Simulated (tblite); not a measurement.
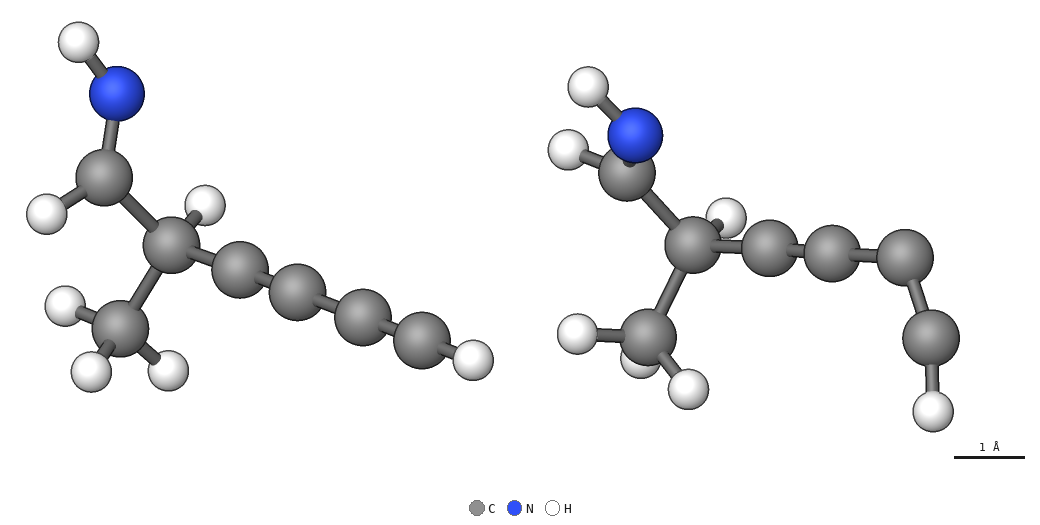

Two geometries of C$_{7}$H$_{7}$N (charge +1, multiplicity 2), drawn at one scale. One is the start of a relaxation, the other its converged end. Style: ball-and-stick. Shown from a free direction.

Computed with GFN2-xTB geometry optimisation, gas phase in tblite 0.8.0. 

### Which one is relaxed?

The left one is the relaxed one. An H atom moves most after the best rigid fit: 1.67 Å. By element the largest moves are H 1.67 Å, N 1.08 Å, C 0.92 Å. Among the contacts that change: C–C 1.331 → 1.215 Å, C–C 1.431 → 1.343 Å, C–N 1.289 → 1.226 Å, C–C 1.495 → 1.541 Å. Among the angles between lasting bonds that change: C–C–C 120.8° → 179.7°, C–C–H 159.7° → 179.9°, C–N–H 118.7° → 129.7°. Groups turn about C–C by about 100°, C–C by about 55°. After 210 geometry steps the energy has fallen by 225.7 kJ/mol.

Cost: the GFN2-xTB geometry optimisation behind this (15 atoms in its input) took 1.1 s on one thread of Arm Neoverse V2, with a peak memory of 0.18 GiB. The host was shared, so the time is rough.
